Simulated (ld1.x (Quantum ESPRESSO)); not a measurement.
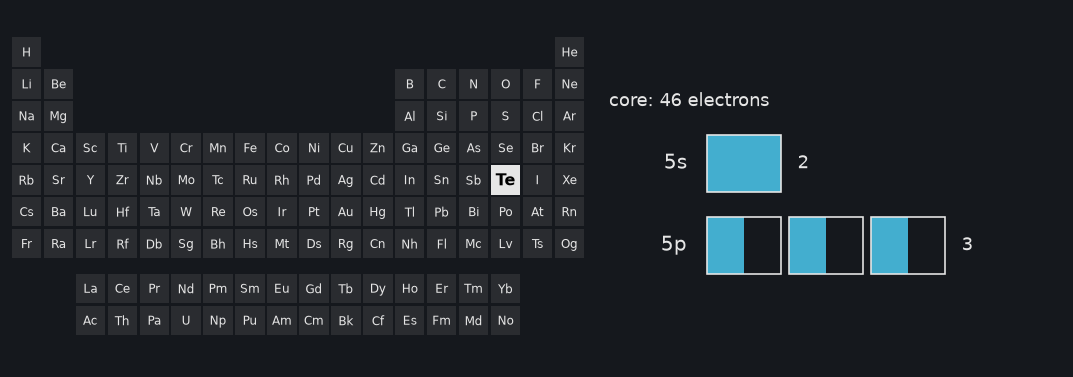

Left, the place of tellurium in the periodic table; right, the valence shells of the reference configuration: a box for each of the 2l + 1 orbitals, shaded by the share of the shell that is filled, with the electron count at the right.

**Pseudopotential generation: Te (part 1 of 2)**

- system: tellurium (Te, Z = 52), core [Kr] 4d10, reference valence 5s2 5p3 (an ion of charge +1), valence charge 6.
- method: TM potential, LDA (PZ), scalar-relativistic, made with ld1.x (Quantum ESPRESSO) 7.5

Input:
```
 &input
   title='Te', zed=52., rel=1, dft='PZ', iswitch=3,
   config='[Kr] 4d10 5s2 5p3 5d-2',
   nld=3, rlderiv=2.25, eminld=-4.0, emaxld=5.0, deld=0.02
 /
 &inputp
   pseudotype=2, tm=.true., lloc=-1, rcloc=1.65,
   nlcc=.false.,
   file_pseudopw='Te.UPF', file_wfcaegen='ae.wfc', file_wfcncgen='nc.wfc', file_beta='beta', file_chi='chi'
 /
3
5S  1  0   2.00   0.00  1.75  1.75  0.0
5P  2  1   3.00   0.00  2.05  2.05  0.0
5D  3  2  -2.00   4.68  2.00  2.00  0.0
 &test
   configts(1)='5s2 5p3'
 /
```

Input of the test run:
```
 &input
   title='Te', zed=52., rel=1, dft='PZ', iswitch=2,
   config='[Kr] 4d10 5s2 5p3 5d-2'
 /
 &test
   file_pseudo='Te.UPF', nconf=10,
   configts(1)='5s2 5p3',
   configts(2)='5s2 5p4',
   configts(3)='5s2 5p2',
   configts(4)='5s2 5p1',
   configts(5)='5s2 5p0',
   configts(6)='5s1 5p4',
   configts(7)='5s2 5p3.5',
   configts(8)='5s2 5p4.3',
   configts(9)='5s2 5p3', lsdts(9)=1,
   configts(10)='5s2 5p4', lsdts(10)=1
 /
```

Hardware: 1 CPU thread, shared host.

Command:
```bash
ld1.x < Te.in > Te.out
```

Log:
```
     Program LD1 v.7.5
     --------------------------- All-electron run ----------------------------

     Te
     scalar relativistic calculation

     atomic number is 52.00
     dft =PZ   lsd =0 sic =0 latt =0  beta=0.20 tr2=1.0E-14
     Exchange-correlation= PZ
                           (   1   1   0   0   0   0   0)
     mesh =1245 r(mesh) =  99.36066 a.u. xmin = -7.00 dx = 0.01250
     1 Ry =  13.60569312 eV, c = 137.03599908

     n l     nl                  e(Ry)          e(Ha)          e(eV)
     1 0     1S 1( 2.00)     -2322.7519     -1161.3760    -31602.6499
     2 0     2S 1( 2.00)      -356.8338      -178.4169     -4854.9711
     2 1     2P 1( 6.00)      -320.5801      -160.2900     -4361.7143
     3 0     3S 1( 2.00)       -71.5105       -35.7553      -972.9504
     3 1     3P 1( 6.00)       -59.7248       -29.8624      -812.5968
     4 0     4S 1( 2.00)       -12.7210        -6.3605      -173.0785
     4 1     4P 1( 6.00)        -9.0604        -4.5302      -123.2735
     3 2     3D 1(10.00)       -41.8523       -20.9261      -569.4290
     4 2     4D 1(10.00)        -3.7297        -1.8648       -50.7447
     5 0     5S 1( 2.00)        -1.7445        -0.8723       -23.7356
     5 1     5P 1( 3.00)        -1.0214        -0.5107       -13.8966

     final scf error:  3.5E-15 reached in  30 iterations

     Etot =  -13576.968165 Ry,   -6788.484083 Ha, -184724.062397 eV

     Ekin =   14221.994816 Ry,    7110.997408 Ha,  193500.097058 eV
     Encl =  -32821.270712 Ry,  -16410.635356 Ha, -446556.137215 eV
     Eh   =    5361.442808 Ry,    2680.721404 Ha,   72946.145545 eV
     Exc  =    -339.135077 Ry,    -169.567539 Ha,   -4614.167786 eV

     normalization and overlap integrals

     s(1S/1S) =  1.000000  <r> =   0.0278  <r2> =    0.0010  r(max) =   0.0181
     s(2S/2S) =  1.000000  <r> =   0.1200  <r2> =    0.0170  r(max) =   0.1014
     s(2P/2P) =  1.000000  <r> =   0.1048  <r2> =    0.0134  r(max) =   0.0810
     s(3S/3S) =  1.000000  <r> =   0.3226  <r2> =    0.1190  r(max) =   0.2934
     s(3P/3P) =  1.000000  <r> =   0.3206  <r2> =    0.1192  r(max) =   0.2861
     s(4S/4S) =  1.000000  <r> =   0.7646  <r2> =    0.6612  r(max) =   0.7038
     s(4P/4P) =  1.000000  <r> =   0.8212  <r2> =    0.7696  r(max) =   0.7399
     s(3D/3D) =  1.000000  <r> =   0.2970  <r2> =    0.1045  r(max) =   0.2372
     s(4D/4D) =  1.000000  <r> =   0.9716  <r2> =    1.1102  r(max) =   0.8076
     s(5S/5S) =  1.000000  <r> =   2.0243  <r2> =    4.6309  r(max) =   1.7749
     s(5P/5P) =  1.000000  <r> =   2.4727  <r2> =    6.9730  r(max) =   2.0881

     ------------------------ End of All-electron run ------------------------

     --------------------- Generating NC pseudopotential ---------------------

      Generating local potential from pseudized AE potential:
      Matching radius rcloc =   1.6500

      Local pseudo, rcloc= 1.647 Estimated cut-off energy=     8.95 Ry

      Wfc   5S  rcut= 1.731  Using Troullier-Martins method

      Wfc   5P  rcut= 2.062  Using Troullier-Martins method

      Wfc   5D  rcut= 2.011  Using Troullier-Martins method

     ------------------- End of pseudopotential generation -------------------

     --------------------------- All-electron run ----------------------------

     Te
     scalar relativistic calculation

     atomic number is 52.00
     dft =PZ   lsd =0 sic =0 latt =0  beta=0.20 tr2=1.0E-14
     Exchange-correlation= PZ
                           (   1   1   0   0   0   0   0)
     mesh =1245 r(mesh) =  99.36066 a.u. xmin = -7.00 dx = 0.01250
     1 Ry =  13.60569312 eV, c = 137.03599908

     n l     nl                  e(Ry)          e(Ha)          e(eV)
     1 0     1S 1( 2.00)     -2322.7519     -1161.3760    -31602.6499
     2 0     2S 1( 2.00)      -356.8338      -178.4169     -4854.9711
     2 1     2P 1( 6.00)      -320.5801      -160.2900     -4361.7143
     3 0     3S 1( 2.00)       -71.5105       -35.7553      -972.9504
     3 1     3P 1( 6.00)       -59.7248       -29.8624      -812.5968
     4 0     4S 1( 2.00)       -12.7210        -6.3605      -173.0785
     4 1     4P 1( 6.00)        -9.0604        -4.5302      -123.2735
     3 2     3D 1(10.00)       -41.8523       -20.9261      -569.4290
     4 2     4D 1(10.00)        -3.7297        -1.8648       -50.7447
     5 0     5S 1( 2.00)        -1.7445        -0.8723       -23.7356
     5 1     5P 1( 3.00)        -1.0214        -0.5107       -13.8966

     final scf error:  3.5E-15 reached in  30 iterations

     Etot =  -13576.968165 Ry,   -6788.484083 Ha, -184724.062397 eV

     Ekin =   14221.994816 Ry,    7110.997408 Ha,  193500.097058 eV
     Encl =  -32821.270712 Ry,  -16410.635356 Ha, -446556.137215 eV
     Eh   =    5361.442808 Ry,    2680.721404 Ha,   72946.145545 eV
     Exc  =    -339.135077 Ry,    -169.567539 Ha,   -4614.167786 eV

     normalization and overlap integrals

     s(1S/1S) =  1.000000  <r> =   0.0278  <r2> =    0.0010  r(max) =   0.0181
     s(2S/2S) =  1.000000  <r> =   0.1200  <r2> =    0.0170  r(max) =   0.1014
     s(2P/2P) =  1.000000  <r> =   0.1048  <r2> =    0.0134  r(max) =   0.0810
     s(3S/3S) =  1.000000  <r> =   0.3226  <r2> =    0.1190  r(max) =   0.2934
     s(3P/3P) =  1.000000  <r> =   0.3206  <r2> =    0.1192  r(max) =   0.2861
     s(4S/4S) =  1.000000  <r> =   0.7646  <r2> =    0.6612  r(max) =   0.7038
     s(4P/4P) =  1.000000  <r> =   0.8212  <r2> =    0.7696  r(max) =   0.7399
     s(3D/3D) =  1.000000  <r> =   0.2970  <r2> =    0.1045  r(max) =   0.2372
     s(4D/4D) =  1.000000  <r> =   0.9716  <r2> =    1.1102  r(max) =   0.8076
     s(5S/5S) =  1.000000  <r> =   2.0243  <r2> =    4.6309  r(max) =   1.7749
     s(5P/5P) =  1.000000  <r> =   2.4727  <r2> =    6.9730  r(max) =   2.0881

     ------------------------ End of All-electron run ------------------------

     Computing logarithmic derivative in   2.23675
     Computing logarithmic derivative in   2.23675
     Computing the partial wave expansion
     R is outside the sphere for l=    0 j= 0.00
     R is outside the sphere for l=    1 j= 0.00
     R is outside the sphere for l=    2 j= 0.00

     ---------------------- Testing the pseudopotential ----------------------

     Te
     scalar relativistic calculation

     atomic number is 52.00   valence charge is  6.00
     dft =PZ   lsd =0 sic =0 latt =0  beta=0.20 tr2=1.0E-14
     mesh =1245 r(mesh) =  99.36066 xmin = -7.00 dx = 0.01250

     n l     nl             e AE (Ry)        e PS (Ry)    De AE-PS (Ry)
     1 0     5S   1( 2.00)       -1.74453       -1.74454        0.00001
     2 1     5P   1( 3.00)       -1.02138       -1.02138        0.00000

     eps = 8.0E-18  iter =  6

     Etot =  -13576.968165 Ry,   -6788.484083 Ha, -184724.062397 eV
     Etotps =   -15.500591 Ry,      -7.750296 Ha,    -210.896284 eV

     Ekin =       4.244923 Ry,       2.122461 Ha,      57.755117 eV
     Encl =     -30.694009 Ry,     -15.347004 Ha,    -417.613266 eV
     Ehrt =       9.794432 Ry,       4.897216 Ha,     133.260034 eV
     Ecxc =      -2.788814 Ry,      -1.394407 Ha,     -37.943749 eV
     Epseu=       3.942877 Ry,       1.971439 Ha,      53.645580 eV

     ---------------------- End of pseudopotential test ----------------------
```

Output of the test run (extracts):
```
     ---------------------- Testing the pseudopotential ----------------------

     Te
     scalar relativistic calculation

     atomic number is 52.00   valence charge is  6.00
     dft =PZ   lsd =0 sic =0 latt =0  beta=0.20 tr2=1.0E-14
     mesh =1245 r(mesh) =  99.36066 xmin = -7.00 dx = 0.01250

     n l     nl             e AE (Ry)        e PS (Ry)    De AE-PS (Ry)
     1 0     5S   1( 2.00)       -1.74453       -1.74454        0.00001
     2 1     5P   1( 3.00)       -1.02138       -1.02138        0.00000

     eps = 1.5E-15  iter =  4

     Etot =  -13576.968165 Ry,   -6788.484083 Ha, -184724.062397 eV
     Etotps =   -15.500591 Ry,      -7.750296 Ha,    -210.896287 eV

     Ekin =       4.244922 Ry,       2.122461 Ha,      57.755112 eV
     Encl =     -30.694009 Ry,     -15.347004 Ha,    -417.613262 eV
     Ehrt =       9.794432 Ry,       4.897216 Ha,     133.260033 eV
     Ecxc =      -2.788814 Ry,      -1.394407 Ha,     -37.943748 eV
     Epseu=       3.942877 Ry,       1.971439 Ha,      53.645577 eV

     ---------------------- End of pseudopotential test ----------------------

     ---------------------- Testing the pseudopotential ----------------------

     Te
     scalar relativistic calculation

     atomic number is 52.00   valence charge is  6.00
     dft =PZ   lsd =0 sic =0 latt =0  beta=0.20 tr2=1.0E-14
     mesh =1245 r(mesh) =  99.36066 xmin = -7.00 dx = 0.01250

     n l     nl             e AE (Ry)        e PS (Ry)    De AE-PS (Ry)
     1 0     5S   1( 2.00)       -1.12898       -1.13015        0.00117
     2 1     5P   1( 4.00)       -0.44960       -0.45051        0.00091

     eps = 5.5E-15  iter = 13

     Etot =  -13577.696953 Ry,   -6788.848477 Ha, -184733.978065 eV
     Etotps =   -16.230131 Ry,      -8.115066 Ha,    -220.822182 eV
     dEtot_ae =      -0.728788 Ry
     dEtot_ps =      -0.729540 Ry,   Delta E=       0.000752 Ry

     Ekin =       4.630521 Ry,       2.315261 Ha,      63.001452 eV
     Encl =     -34.750863 Ry,     -17.375431 Ha,    -472.809575 eV
     Ehrt =      13.172211 Ry,       6.586105 Ha,     179.217055 eV
     Ecxc =      -3.306918 Ry,      -1.653459 Ha,     -44.992909 eV
     Epseu=       4.024918 Ry,       2.012459 Ha,      54.761795 eV

     ---------------------- End of pseudopotential test ----------------------

     ---------------------- Testing the pseudopotential ----------------------

     Te
     scalar relativistic calculation

     atomic number is 52.00   valence charge is  6.00
     dft =PZ   lsd =0 sic =0 latt =0  beta=0.20 tr2=1.0E-14
     mesh =1245 r(mesh) =  99.36066 xmin = -7.00 dx = 0.01250

     n l     nl             e AE (Ry)        e PS (Ry)    De AE-PS (Ry)
     1 0     5S   1( 2.00)       -2.43075       -2.42769       -0.00305
     2 1     5P   1( 2.00)       -1.66050       -1.65831       -0.00220

     eps = 9.7E-16  iter =  7

     Etot =  -13575.632435 Ry,   -6787.816218 Ha, -184705.888862 eV
     Etotps =   -14.165485 Ry,      -7.082742 Ha,    -192.731241 eV
     dEtot_ae =       1.335730 Ry
     dEtot_ps =       1.335106 Ry,   Delta E=       0.000624 Ry

     Ekin =       3.642741 Ry,       1.821370 Ha,      49.562011 eV
     Encl =     -25.968298 Ry,     -12.984149 Ha,    -353.316692 eV
     Ehrt =       6.666059 Ry,       3.333029 Ha,      90.696350 eV
     Ecxc =      -2.215081 Ry,      -1.107541 Ha,     -30.137715 eV
     Epseu=       3.709095 Ry,       1.854547 Ha,      50.464804 eV

     ---------------------- End of pseudopotential test ----------------------

     ---------------------- Testing the pseudopotential ----------------------

     Te
     scalar relativistic calculation

     atomic number is 52.00   valence charge is  6.00
     dft =PZ   lsd =0 sic =0 latt =0  beta=0.20 tr2=1.0E-14
     mesh =1245 r(mesh) =  99.36066 xmin = -7.00 dx = 0.01250

     n l     nl             e AE (Ry)        e PS (Ry)    De AE-PS (Ry)
     1 0     5S   1( 2.00)       -3.17071       -3.16180       -0.00891  !
     2 1     5P   1( 1.00)       -2.35117       -2.34527       -0.00590  !

     eps = 8.5E-16  iter = 10

     Etot =  -13573.630912 Ry,   -6786.815456 Ha, -184678.656752 eV
     Etotps =   -12.167326 Ry,      -6.083663 Ha,    -165.544910 eV
     dEtot_ae =       3.337253 Ry
     dEtot_ps =       3.333265 Ry,   Delta E=       0.003989 Ry

     Ekin =       2.836889 Ry,       1.418445 Ha,      38.597845 eV
     Encl =     -20.640934 Ry,     -10.320467 Ha,    -280.834214 eV
     Ehrt =       3.989591 Ry,       1.994796 Ha,      54.281155 eV
     Ecxc =      -1.618819 Ry,      -0.809410 Ha,     -22.025155 eV
     Epseu=       3.265946 Ry,       1.632973 Ha,      44.435459 eV

     ---------------------- End of pseudopotential test ----------------------

     ---------------------- Testing the pseudopotential ----------------------

     Te
     scalar relativistic calculation

     atomic number is 52.00   valence charge is  6.00
     dft =PZ   lsd =0 sic =0 latt =0  beta=0.20 tr2=1.0E-14
     mesh =1245 r(mesh) =  99.36066 xmin = -7.00 dx = 0.01250

     n l     nl             e AE (Ry)        e PS (Ry)    De AE-PS (Ry)
     1 0     5S   1( 2.00)       -3.95225       -3.93257       -0.01968  !
     2 1     5P   1( 0.00)       -3.08062       -3.06864       -0.01198  !

     eps = 1.8E-16  iter =  7

     Etot =  -13570.918378 Ry,   -6785.459189 Ha, -184641.750849 eV
     Etotps =    -9.462718 Ry,      -4.731359 Ha,    -128.746840 eV
     dEtot_ae =       6.049787 Ry
     dEtot_ps =       6.037873 Ry,   Delta E=       0.011914 Ry

     Ekin =       1.833206 Ry,       0.916603 Ha,      24.942040 eV
     Encl =     -14.714343 Ry,      -7.357171 Ha,    -200.198831 eV
     Ehrt =       1.909621 Ry,       0.954811 Ha,      25.981721 eV
     Ecxc =      -1.029817 Ry,      -0.514909 Ha,     -14.011375 eV
     Epseu=       2.538614 Ry,       1.269307 Ha,      34.539605 eV

     ---------------------- End of pseudopotential test ----------------------
```

(Continued in part 2.) Outcome of the run: generated, with a ghost state.

The calculation behind this took 1.9 s on one thread (processor not recorded).
